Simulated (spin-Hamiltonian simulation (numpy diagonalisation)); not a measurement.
# Angular dependence of the EPR lines of a boron centre

Each point is a computed resonance of a spin-1/2 centre with a boron nucleus at 9.4 GHz for one direction of the field in the zy plane; larger points absorb more strongly. Spin S = 1/2; g = 2.0149; A⊥(¹¹B) = −33.2 MHz and A∥(¹¹B) = −4.51 MHz.

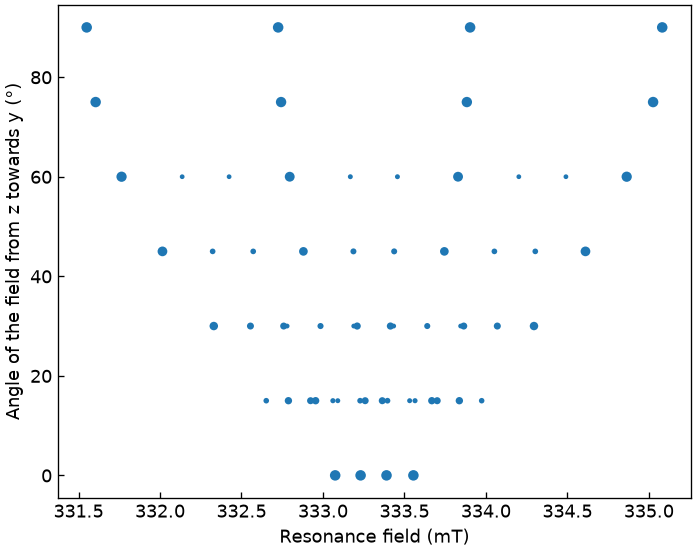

The ¹¹B nucleus, with spin 3/2, splits the resonance into four; weaker points in between are transitions in which the nuclear spin turns as well. With the field along z the lines run from 333.1 to 333.6 mT, so |A| = g μ_B ΔB/h = 4.51 MHz for a mean step of 0.16 mT. With the field along y the lines run from 331.6 to 335.1 mT, so |A| = g μ_B ΔB/h = 33.2 MHz for a mean step of 1.18 mT.
